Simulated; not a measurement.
## H on Ti(0001): change of the work function

Wanted: Δφ(θ) for H/Ti(0001), starting from the fcc site.

Method: plane-wave DFT, PBE, built-in PAW, in the first sound run; inputs show where later runs differ.

## (1) Set-up

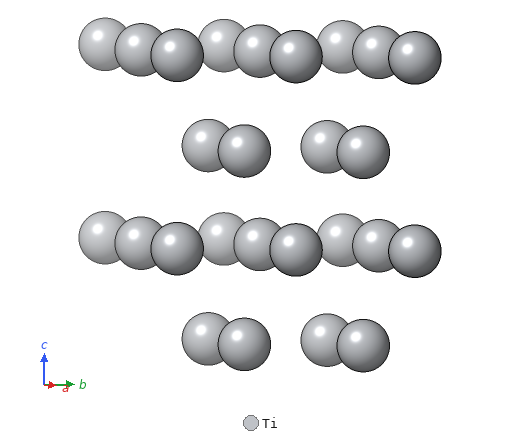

The starting structure, seen from the side, with the c axis up (titanium light grey). 2×2×1 cells are drawn. Some periodic images of atoms are drawn too.

The cell holds 4 atoms: 4 Ti. Cell: a = 2.950 Å, b = 2.950 Å, c = 25.027 Å, α = 90.0°, β = 90.0°, γ = 60.0°. Vacuum lies along c.

## (2) The clean slab

The bare slab comes first, as the zero from which every change is counted. The two lowest layers are held at bulk places and the upper ones relax. The dipole correction removes the false field that a one-sided slab makes across the periodic vacuum, so each face gets a flat vacuum level of its own.

Contents of input.yaml:

```yaml
crystal:
  lattice:
    - [2.95, 0.0, 0.0]
    - [1.475, 2.5547749412, 0.0]
    - [0.0, 0.0, 25.0269]
  atoms:
    - { symbol: Ti, position: [0.6666666667, 0.6666666667, 0.3596130564] }
    - { symbol: Ti, position: [0.0, 0.0, 0.4532043521] }
    - { symbol: Ti, position: [0.6666666667, 0.6666666667, 0.5467956479] }
    - { symbol: Ti, position: [0.0, 0.0, 0.6403869436] }
kpoints:
  mp_grid: { grid: [12, 12, 1] }
hamiltonian:
  xc: pbe
scf:
  occupations: { method: fermi_dirac, width: 0.1 }
  convergence: { dr2_threshold: 1.0e-08 }
efield:
  axis: 3
  dipole_correction: true
  ramp_position: 0.97
  ramp_width: 0.06
relax:
  f_tol: 0.02
  max_steps: 60
  constraints: [{ sites: [0, 1] }]
output:
  write_potential: true
  write_density: true
  volumetric_format: npy
```

The run is started by

```
dft run input.yaml --threads 8 --pin off --max-ram 12288MiB --backend cpu --events-out ev --progress --plain --runs-dir out
```

Numbers of over 12 decimals in the logs are rounded to 6 here.

The log of the run:

```text
Engine: dft, x86_64-unknown-linux-gnu
Pseudopotentials: kind: paw
Pseudopotential: Ti, paw, valence charge 12, recommended cutoff 420 eV (normal), Ti.paw
Functional definition: PBE
  parameter kappa = 0.804
  parameter beta = 0.066725
  exchange = pbe_x(kappa = kappa, mu = beta*pi^2/3)
  correlation = pbe_c(beta = beta)
Crystal: 4 atoms, lattice volume = 188.617 Å³
Basis set: ecut = 420 eV, 3611 PW (Γ), exchange–correlation on 40×40×360 points (8 copies of the dense FFT grid, shifted against one another)
Bands: 29, of which v1, the nominal top of the filled ones, is band 24 counted from 1 (23 counted from 0)
Symmetry: 6 space group operations
k-points: 19 of 144 (time reversal used)
Non-local potential: Ti, projectors of the file, l = 0: 3, l = 1: 2, l = 2: 3, l = 3: 1
PAW form: soft (Blöchl's): semilocal exchange-correlation on the pseudo side does not see the compensation charge
PAW one-centre angular grid: Ti, 590 points (default); XC on 64 Gauss nodes
Initial density: superposition of atomic densities (neutral atoms: chi_scale 0, normalization atom), corrected by the library's trained network
Initial wavefunctions: pseudopotential atomic-orbital guess
Functional: x = pbe(κ = 0.804, μ = 0.219515), c = pbe(β = 0.066725)
SCF iter   1: F=—  HF=-9996.827743 eV  |F-HF|=—  |Δ(HF+E_count)|=         —  Δρ=6.22e-3  dr2=3.89e-1  ethr=1.77e-3  p=0.000 e·Å  D=1.55e-13 V/Å  ΔV_dip=-0.00 eV  dr2_dipole=9.47e-6  V_vac-E_F(+/−)=4.09/4.09 eV  ⟨swp⟩=7.0  Hψ=5629  notcnv=0
efield: sawtooth ramp at fractional position 0.9700 (set: `efield.ramp_position`, or a place that a band, a saddle search or an elastic batch's reference lends), width 0.0600; the density the first Hamiltonian is built on has a dipole p = 0.000 e·Å; the dipole correction subtracts the counter field D = 1.55e-13 V/Å, which shifts the + side's vacuum level by -0.00 eV against the − side's; the planar-averaged density in the ramp window peaks in size at 3.0e-5 e/Å³
automatic band count: the SCF goes on with 34 bands, as 29 were too few: the levels above may hold too much charge
preconditioner: auto → LDOS  [metal: Δε(μ)=0.033 eV  Ē_g=2.762 eV  σ=0.100 eV  W_gap=0.08  n_scr=16 (ndim 8)  ℏωp=10.8 eV  f_vac=0.550  D(μ)=8.41/eV (n_scr^D=88)  β→1.0]
SCF iter   2: F=—  HF=-9996.820566 eV  |F-HF|=—  |Δ(HF+E_count)|=   7.18e-3  Δρ=2.07e-3  dr2=1.66e-2  ethr=8.11e-4  p=-0.000 e·Å  D=-3.83e-5 V/Å  ΔV_dip=0.00 eV  dr2_dipole=2.48e-6  V_vac-E_F(+/−)=4.36/4.36 eV  ⟨swp⟩=1.9  Hψ=850  notcnv=0
SCF iter   3: F=—  HF=-9996.820325 eV  |F-HF|=—  |Δ(HF+E_count)|=   2.42e-4  Δρ=7.15e-4  dr2=2.59e-3  ethr=3.45e-5  p=-0.000 e·Å  D=-4.47e-5 V/Å  ΔV_dip=0.00 eV  dr2_dipole=9.95e-8  V_vac-E_F(+/−)=4.36/4.36 eV  ⟨swp⟩=2.1  Hψ=828  notcnv=0
SCF iter   4: F=—  HF=-9996.820198 eV  |F-HF|=—  |Δ(HF+E_count)|=   1.26e-4  Δρ=1.83e-4  dr2=7.43e-5  ethr=5.40e-6  p=-0.000 e·Å  D=-7.22e-6 V/Å  ΔV_dip=0.00 eV  dr2_dipole=6.13e-7  V_vac-E_F(+/−)=4.39/4.39 eV  ⟨swp⟩=2.0  Hψ=788  notcnv=0
SCF iter   5: F=—  HF=-9996.820297 eV  |F-HF|=—  |Δ(HF+E_count)|=   9.83e-5  Δρ=1.05e-4  dr2=4.27e-5  ethr=1.55e-7  p=-0.000 e·Å  D=-6.01e-6 V/Å  ΔV_dip=0.00 eV  dr2_dipole=2.19e-9  V_vac-E_F(+/−)=4.40/4.40 eV  ⟨swp⟩=3.4  Hψ=1270  notcnv=0
SCF iter   6: F=—  HF=-9996.820298 eV  |F-HF|=—  |Δ(HF+E_count)|=   1.46e-6  Δρ=3.45e-5  dr2=6.91e-6  ethr=8.90e-8  p=0.000 e·Å  D=5.35e-6 V/Å  ΔV_dip=-0.00 eV  dr2_dipole=7.05e-12  V_vac-E_F(+/−)=4.41/4.41 eV  ⟨swp⟩=2.2  Hψ=859  notcnv=0
SCF iter   7: F=—  HF=-9996.820326 eV  |F-HF|=—  |Δ(HF+E_count)|=   2.75e-5  Δρ=9.74e-6  dr2=2.32e-7  ethr=1.44e-8  p=0.000 e·Å  D=4.35e-6 V/Å  ΔV_dip=-0.00 eV  dr2_dipole=2.38e-10  V_vac-E_F(+/−)=4.41/4.41 eV  ⟨swp⟩=1.5  Hψ=670  notcnv=0
SCF iter   8: F=—  HF=-9996.820326 eV  |F-HF|=—  |Δ(HF+E_count)|=   3.11e-7  Δρ=4.96e-6  dr2=7.05e-8  ethr=4.82e-10  p=0.000 e·Å  D=3.41e-6 V/Å  ΔV_dip=-0.00 eV  dr2_dipole=1.55e-11  V_vac-E_F(+/−)=4.41/4.41 eV  ⟨swp⟩=3.0  Hψ=1246  notcnv=0
SCF iter   9: F=-9996.820326 eV  HF=-9996.820326 eV  |F-HF|=4.68e-9  |Δ(HF+E_count)|=   1.10e-8  Δρ=1.31e-6  dr2=3.16e-9  ethr=2.08e-11  p=0.000 e·Å  D=1.86e-6 V/Å  ΔV_dip=-0.00 eV  dr2_dipole=2.66e-11  V_vac-E_F(+/−)=4.41/4.41 eV  ⟨swp⟩=7.9  Hψ=4137  notcnv=0
SCF 1 converged in 9 iterations: F = -9996.820326 eV  dr2 = 3.16e-9
  greatest PAW one-centre occupation: 0.999 electrons in one spin orbital (limit 2), on the Ti atom at site 2 (counted from 0), in its partial waves of l = 0
relax step   1: F+E_penalty+E_count = -9996.82032589 eV  Δ(F+E_penalty+E_count) = +0.000e0 eV  max|allowed force component| = 6.136e-1 eV/Å  Δτ_max = 0.0000 Å  (9 SCF iters, accepted)
Bands: 34, of which v1, the nominal top of the filled ones, is band 24 counted from 1 (23 counted from 0)
Initial density: handed on by an earlier stage of this run
Initial wavefunctions: those handed on with the density
SCF iter   1: F=—  HF=-9997.020720 eV  |F-HF|=—  |Δ(HF+E_count)|=         —  Δρ=1.54e-2  dr2=3.23e0  ethr=3.10e-3  p=0.000 e·Å  D=6.89e-7 V/Å  ΔV_dip=-0.00 eV  dr2_dipole=2.03e-1  V_vac-E_F(+/−)=4.45/4.45 eV  ⟨swp⟩=4.8  Hψ=1854  notcnv=0
efield: sawtooth ramp at fractional position 0.9700 (set: `efield.ramp_position`, or a place that a band, a saddle search or an elastic batch's reference lends), width 0.0600; the density the first Hamiltonian is built on has a dipole p = 0.000 e·Å; the dipole correction subtracts the counter field D = 6.89e-7 V/Å, which shifts the + side's vacuum level by -0.00 eV against the − side's; the planar-averaged density in the ramp window peaks in size at 8.7e-6 e/Å³
preconditioner: auto → LDOS  [metal: Δε(μ)=0.006 eV  Ē_g=2.864 eV  σ=0.100 eV  W_gap=0.02  n_scr=16 (ndim 8)  ℏωp=10.8 eV  f_vac=0.560  D(μ)=7.32/eV (n_scr^D=62)  β→1.0]
SCF iter   2: F=—  HF=-9996.896708 eV  |F-HF|=—  |Δ(HF+E_count)|=   1.24e-1  Δρ=7.26e-3  dr2=5.18e-1  ethr=3.10e-3  p=0.018 e·Å  D=1.74e-2 V/Å  ΔV_dip=-0.44 eV  dr2_dipole=8.81e-2  V_vac-E_F(+/−)=4.00/4.43 eV  ⟨swp⟩=2.1  Hψ=1128  notcnv=0
SCF iter   3: F=—  HF=-9996.864920 eV  |F-HF|=—  |Δ(HF+E_count)|=   3.18e-2  Δρ=2.42e-3  dr2=6.44e-2  ethr=1.08e-3  p=0.007 e·Å  D=6.93e-3 V/Å  ΔV_dip=-0.17 eV  dr2_dipole=1.04e-2  V_vac-E_F(+/−)=4.26/4.43 eV  ⟨swp⟩=2.1  Hψ=988  notcnv=0
SCF iter   4: F=—  HF=-9996.859777 eV  |F-HF|=—  |Δ(HF+E_count)|=   5.14e-3  Δρ=9.85e-4  dr2=8.07e-3  ethr=1.34e-4  p=0.007 e·Å  D=6.69e-3 V/Å  ΔV_dip=-0.17 eV  dr2_dipole=2.47e-3  V_vac-E_F(+/−)=4.26/4.43 eV  ⟨swp⟩=2.1  Hψ=974  notcnv=0
SCF iter   5: F=—  HF=-9996.859573 eV  |F-HF|=—  |Δ(HF+E_count)|=   2.04e-4  Δρ=1.72e-4  dr2=9.56e-5  ethr=1.68e-5  p=0.006 e·Å  D=5.68e-3 V/Å  ΔV_dip=-0.14 eV  dr2_dipole=1.68e-5  V_vac-E_F(+/−)=4.29/4.43 eV  ⟨swp⟩=1.9  Hψ=759  notcnv=0
SCF iter   6: F=—  HF=-9996.859600 eV  |F-HF|=—  |Δ(HF+E_count)|=   2.68e-5  Δρ=9.00e-5  dr2=6.59e-5  ethr=1.99e-7  p=0.005 e·Å  D=5.13e-3 V/Å  ΔV_dip=-0.13 eV  dr2_dipole=5.10e-6  V_vac-E_F(+/−)=4.30/4.43 eV  ⟨swp⟩=2.3  Hψ=888  notcnv=0
SCF iter   7: F=—  HF=-9996.859608 eV  |F-HF|=—  |Δ(HF+E_count)|=   8.49e-6  Δρ=5.04e-5  dr2=8.15e-6  ethr=1.37e-7  p=0.005 e·Å  D=4.68e-3 V/Å  ΔV_dip=-0.12 eV  dr2_dipole=1.86e-6  V_vac-E_F(+/−)=4.31/4.43 eV  ⟨swp⟩=1.7  Hψ=678  notcnv=0
SCF iter   8: F=—  HF=-9996.859637 eV  |F-HF|=—  |Δ(HF+E_count)|=   2.93e-5  Δρ=1.65e-5  dr2=1.25e-6  ethr=1.70e-8  p=0.005 e·Å  D=4.37e-3 V/Å  ΔV_dip=-0.11 eV  dr2_dipole=3.62e-8  V_vac-E_F(+/−)=4.32/4.43 eV  ⟨swp⟩=2.5  Hψ=1020  notcnv=0
SCF iter   9: F=—  HF=-9996.859637 eV  |F-HF|=—  |Δ(HF+E_count)|=   1.31e-7  Δρ=6.35e-6  dr2=1.44e-7  ethr=2.60e-9  p=0.004 e·Å  D=4.27e-3 V/Å  ΔV_dip=-0.11 eV  dr2_dipole=6.30e-9  V_vac-E_F(+/−)=4.32/4.43 eV  ⟨swp⟩=2.1  Hψ=814  notcnv=0
SCF iter  10: F=—  HF=-9996.859637 eV  |F-HF|=—  |Δ(HF+E_count)|=   2.22e-8  Δρ=1.77e-6  dr2=1.73e-8  ethr=3.01e-10  p=0.004 e·Å  D=4.25e-3 V/Å  ΔV_dip=-0.11 eV  dr2_dipole=1.57e-9  V_vac-E_F(+/−)=4.32/4.43 eV  ⟨swp⟩=2.6  Hψ=940  notcnv=0
SCF iter  11: F=-9996.859638 eV  HF=-9996.859638 eV  |F-HF|=7.42e-10  |Δ(HF+E_count)|=   7.39e-9  Δρ=6.04e-7  dr2=2.40e-9  ethr=2.08e-11  p=0.004 e·Å  D=4.24e-3 V/Å  ΔV_dip=-0.11 eV  dr2_dipole=4.80e-10  V_vac-E_F(+/−)=4.32/4.43 eV  ⟨swp⟩=9.3  Hψ=3722  notcnv=0
SCF 2 converged in 11 iterations: F = -9996.859638 eV  dr2 = 2.40e-9
  greatest PAW one-centre occupation: 0.999 electrons in one spin orbital (limit 2), on the Ti atom at site 1 (counted from 0), in its partial waves of l = 0
relax step   2: F+E_penalty+E_count = -9996.85963751 eV  Δ(F+E_penalty+E_count) = -3.931e-2 eV  max|allowed force component| = 4.318e-1 eV/Å  Δτ_max = 0.1956 Å  (11 SCF iters, accepted)
iter 1 solved again at ethr=1.59e-3 eV; its pass at ethr=3.10e-3 eV (dr2=7.66e-1 eV) is discarded
SCF iter   1: F=—  HF=-9996.908498 eV  |F-HF|=—  |Δ(HF+E_count)|=         —  Δρ=7.69e-3  dr2=8.62e-1  ethr=1.59e-3  p=0.004 e·Å  D=4.24e-3 V/Å  ΔV_dip=-0.11 eV  dr2_dipole=4.10e-2  V_vac-E_F(+/−)=4.31/4.42 eV  ⟨swp⟩=1.0  Hψ=2302  notcnv=0
efield: sawtooth ramp at fractional position 0.9700 (set: `efield.ramp_position`, or a place that a band, a saddle search or an elastic batch's reference lends), width 0.0600; the density the first Hamiltonian is built on has a dipole p = 0.004 e·Å; the dipole correction subtracts the counter field D = 4.24e-3 V/Å, which shifts the + side's vacuum level by -0.11 eV against the − side's; the planar-averaged density in the ramp window peaks in size at 7.3e-6 e/Å³
preconditioner: auto → LDOS  [metal: Δε(μ)=0.012 eV  Ē_g=2.791 eV  σ=0.100 eV  W_gap=0.03  n_scr=16 (ndim 8)  ℏωp=10.8 eV  f_vac=0.555  D(μ)=7.84/eV (n_scr^D=74)  β→1.0]
SCF iter   2: F=—  HF=-9996.881429 eV  |F-HF|=—  |Δ(HF+E_count)|=   2.71e-2  Δρ=3.90e-3  dr2=1.36e-1  ethr=1.59e-3  p=-0.001 e·Å  D=-1.03e-3 V/Å  ΔV_dip=0.03 eV  dr2_dipole=2.98e-5  V_vac-E_F(+/−)=4.46/4.44 eV  ⟨swp⟩=2.1  Hψ=803  notcnv=0
SCF iter   3: F=—  HF=-9996.876845 eV  |F-HF|=—  |Δ(HF+E_count)|=   4.58e-3  Δρ=1.02e-3  dr2=7.96e-3  ethr=2.84e-4  p=0.001 e·Å  D=1.33e-3 V/Å  ΔV_dip=-0.03 eV  dr2_dipole=4.47e-4  V_vac-E_F(+/−)=4.39/4.43 eV  ⟨swp⟩=2.0  Hψ=893  notcnv=0
SCF iter   4: F=—  HF=-9996.876302 eV  |F-HF|=—  |Δ(HF+E_count)|=   5.43e-4  Δρ=2.15e-4  dr2=1.88e-4  ethr=1.66e-5  p=0.001 e·Å  D=1.32e-3 V/Å  ΔV_dip=-0.03 eV  dr2_dipole=4.33e-5  V_vac-E_F(+/−)=4.39/4.43 eV  ⟨swp⟩=2.0  Hψ=779  notcnv=0
SCF iter   5: F=—  HF=-9996.876324 eV  |F-HF|=—  |Δ(HF+E_count)|=   2.20e-5  Δρ=8.59e-5  dr2=4.19e-5  ethr=3.92e-7  p=0.002 e·Å  D=1.54e-3 V/Å  ΔV_dip=-0.04 eV  dr2_dipole=6.00e-6  V_vac-E_F(+/−)=4.39/4.42 eV  ⟨swp⟩=2.3  Hψ=962  notcnv=0
SCF iter   6: F=—  HF=-9996.876353 eV  |F-HF|=—  |Δ(HF+E_count)|=   2.92e-5  Δρ=3.19e-5  dr2=6.27e-6  ethr=8.73e-8  p=0.002 e·Å  D=1.75e-3 V/Å  ΔV_dip=-0.04 eV  dr2_dipole=2.47e-7  V_vac-E_F(+/−)=4.38/4.42 eV  ⟨swp⟩=2.0  Hψ=789  notcnv=0
SCF iter   7: F=—  HF=-9996.876383 eV  |F-HF|=—  |Δ(HF+E_count)|=   3.03e-5  Δρ=1.32e-5  dr2=9.86e-7  ethr=1.31e-8  p=0.002 e·Å  D=1.88e-3 V/Å  ΔV_dip=-0.05 eV  dr2_dipole=1.34e-7  V_vac-E_F(+/−)=4.38/4.42 eV  ⟨swp⟩=2.1  Hψ=797  notcnv=0
SCF iter   8: F=—  HF=-9996.876384 eV  |F-HF|=—  |Δ(HF+E_count)|=   1.86e-7  Δρ=5.15e-6  dr2=2.27e-7  ethr=2.05e-9  p=0.002 e·Å  D=1.96e-3 V/Å  ΔV_dip=-0.05 eV  dr2_dipole=1.80e-8  V_vac-E_F(+/−)=4.37/4.42 eV  ⟨swp⟩=2.0  Hψ=828  notcnv=0
SCF iter   9: F=-9996.876384 eV  HF=-9996.876384 eV  |F-HF|=5.98e-9  |Δ(HF+E_count)|=   1.34e-8  Δρ=1.62e-6  dr2=7.65e-9  ethr=2.08e-11  p=0.002 e·Å  D=1.99e-3 V/Å  ΔV_dip=-0.05 eV  dr2_dipole=3.67e-10  V_vac-E_F(+/−)=4.37/4.42 eV  ⟨swp⟩=8.6  Hψ=4541  notcnv=0
SCF 3 converged in 9 iterations: F = -9996.876384 eV  dr2 = 7.65e-9
relax step   3: F+E_penalty+E_count = -9996.87638356 eV  Δ(F+E_penalty+E_count) = -1.675e-2 eV  max|allowed force component| = 1.190e-2 eV/Å  Δτ_max = 0.0899 Å  (9 SCF iters, accepted)
NSCF: frozen V_eff on 19 k-points
the band table was solved once a step of the walk had ended and its energy, with any forces and stress, was formed, with the checks that follow a solve (2893 applications of the Hamiltonian). They found nothing against the state; the energy, forces and stress were not computed again (output.eigenvalues in the input reference)
WARN: The input density's exchange-correlation potential varies sharply where the density is thin. Do not read a vacuum level from v_tot or v_xc, or from such a field of the output density. On a cell that repeats whose density bears no net charge and no dipole along the vacuum's axis use v_es (v_loc + v_h of the components); under efield.dipole_correction with no amplitude use v_es + v_field, which holds any external [...]
SCF converged after 9 iterations
Free energy (F): -9996.876384 eV
Harris-Foulkes:  -9996.876384 eV  (|F-HF|=5.98e-9)
Internal energy: -9996.623465 eV  (E = F + TS)
E sigma→0 (E₀):  -9996.749924 eV
Entropy (-TS):   -0.252919 eV (-63.230 meV/atom)
Fermi energy:    2.290332 eV
Dipole field:    D = 0.002018 V/Å  (p = 0.002103 e·Å, saw-weighted, corrected)
Work function:   Φ+ = 4.3729 eV   Φ− = 4.4234 eV
Levels:          The Fermi level and band energies are counted from a zero that moves with the ramp; work functions are not
--- Per-component energies (eV) ---
  E_band       = -1160.708069
  E_kinetic    = 1085.706678
  E_local      = -50168.130298  (includes V_loc(G=0)·N_el)
  E_nonlocal   = 34.277154
  E_hartree    = 24527.750852
  E_xc         = -386.964371
  E_vxc        = -483.802244  (∫ρ·V_xc dr)
  E_paw        = -4190.770095  (= ΣΔE_a)
  E_vpaw       = -684.249598  (= ΣTr[D̂ρ^β])
  E_aug_tail   = 0.000492  (compensation charges beyond the density's cutoff)
  E_efield     = 0.000002  (sawtooth field / dipole correction)
  E_vefield    = 0.000915  (∫n·V_field dr)
  E_ewald      = 19101.506122
  E_smearing   = -0.252919  (= −TS)
  E_closure    = 0.000000  (closes the sum)
  Σ components = -9996.876384   (vs F -9996.876384, Δ=0.00e0)
--- Forces (eV/Å), atoms counted from 1 ---
  atom   1  Ti    -0.00000000     0.00000000     0.60717119
  atom   2  Ti    -0.00000000    -0.00000000    -0.58698473
  atom   3  Ti    -0.00000000     0.00000000    -0.00824517
  atom   4  Ti    -0.00000000    -0.00000000    -0.01190271
  max |Σ_I F_I| component: 3.86e-5 eV/Å
--- Band table (eV; the first three rows and the last of 19) ---
  k-point 0: bands = [... 20 lower, 2.0512, 2.2819, 2.7160, 2.7943, 2.9364, 2.9364, 3.0094, 3.0094, ... 6 higher]
  k-point 1: bands = [... 20 lower, 1.9894, 2.2496, 2.5399, 2.6448, 2.8456, 2.9373, 3.0405, 3.0898, ... 6 higher]
  k-point 2: bands = [... 20 lower, 1.7486, 2.0197, 2.1514, 2.4575, 2.5617, 2.7274, 3.0024, 3.2370, ... 6 higher]
  k-point 18: bands = [... 20 lower, 1.1279, 1.5089, 1.5929, 2.2386, 2.2466, 2.3803, 2.4174, 2.5706, ... 6 higher]
--- Relaxed structure (3 steps of the walk, 3 accepted, 0 SCFs on fresh bases) ---
  F+E_penalty+E_count = -9996.87638356 eV   max|allowed force component| = 1.190e-2 eV/Å
  atoms:
    - { symbol: Ti, position: [0.666667, 0.666667, 0.3596130564] }
    - { symbol: Ti, position: [0.0, 0.0, 0.4532043521] }
    - { symbol: Ti, position: [0.666667, 0.666667, 0.549513] }
    - { symbol: Ti, position: [0, 0, 0.636167] }
```

Run time: 9.2 s. Hardware: 8 threads of Intel Xeon Platinum 8259CL at 2.50GHz (Skylake/Cascade Lake), shared host; peak memory 0.7 GiB; 59 s of CPU time.

The steps of the relaxation:

```csv
step,energy less that of the first step (eV),largest force component (eV/Å)
1,0.0000,0.6136
2,-0.0393,0.4318
3,-0.0561,0.0119
```

Forces are held to the 6 operations that the run works with; a distortion that breaks them can't arise in this run.

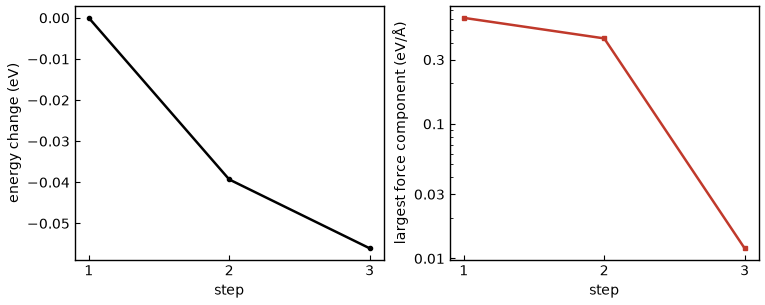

Energy and largest force along the relaxation.

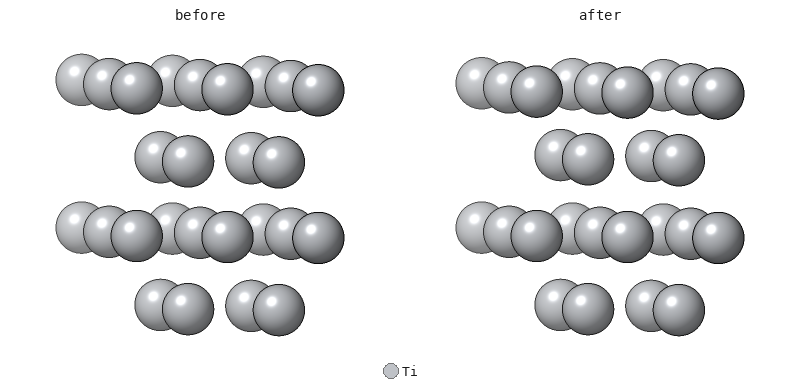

The structure before and after the relaxation, drawn at the same scale.

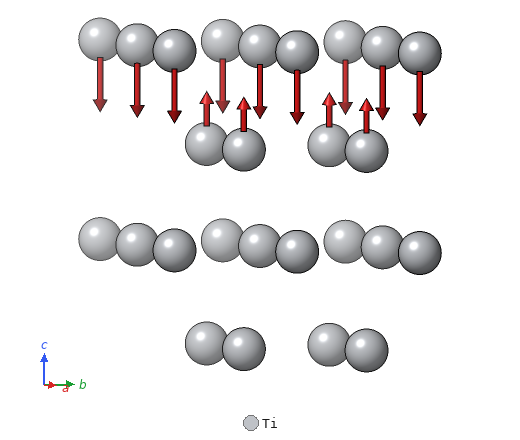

Displacements in the relaxation, exaggerated; the longest in the cell stands for 0.11 Å. 2×2×1 cells are drawn. Some periodic images of atoms are drawn too.

The atoms that moved most (Å):

```csv
atom,dx,dy,dz,length
Ti4,0.000,0.000,-0.106,0.106
Ti3,0.000,0.000,0.068,0.068
```

The relaxed structure:

```xyz
4
Lattice="2.9500 0.0000 0.0000 1.4750 2.5548 0.0000 0.0000 0.0000 25.0269" Properties=species:S:1:pos:R:3
Ti    2.9500    1.7032    9.0000
Ti    0.0000    0.0000   11.3423
Ti    2.9500    1.7032   13.7526
Ti    0.0000    0.0000   15.9213
```

Numbers from this step:

| Property | Result |
| --- | --- |
| energy at zero smearing | -9996.7499 eV |
| work function, upper face | 4.373 eV |
| work function, lower face | 4.423 eV |
| dipole along the normal | 0.002103 e·Å |
| step between the vacuum levels | -0.05050 eV |

Running mean over 2.342 Å of the planar mean; the ramp of the sawtooth is left out. Table of electron's electrostatic potential energy less the Fermi level by z:

| z (Å) | electron's electrostatic potential energy less the Fermi level (eV) |
| --- | --- |
| 4 | 4.42 |
| 6 | 4.24 |
| 8 | -3.13 |
| 10 | -6.59 |
| 12 | -6.38 |
| 14 | -6.94 |
| 16 | -6.81 |
| 18 | 3.07 |
| 20 | 4.36 |

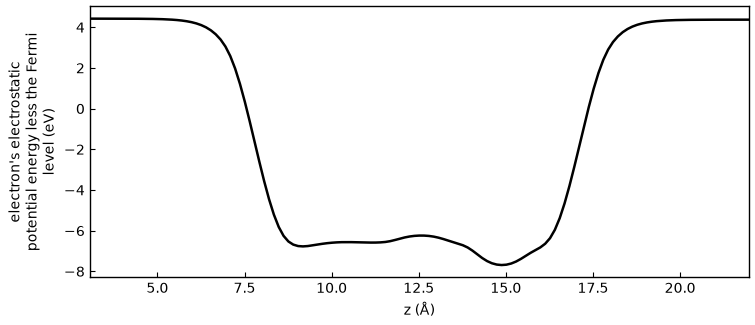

Electron's electrostatic potential energy less the Fermi level, plotted against z.

The relaxation took 3 steps and lowered the energy by 0.056 eV; the largest force on the free atoms ends at 0.012 eV/Å.

The work function of the upper face is 4.37 eV.

[end of part 1 of 6]

[Logs are printed without paths, hosts, clocks, repeated set-up lines and the standing remarks that a program may print on its own settings, such as how far it seeks lower states.]

[Hosts, paths, dates, database ids (printed as entryN), source tags and the programs' standing remarks are cut or masked in the printed files.]

[Maps of the electrostatic potential energy from the program leave out the sawtooth potential of an applied field or a dipole correction, so their vacuum need not be flat; planar profiles and work functions include it.]
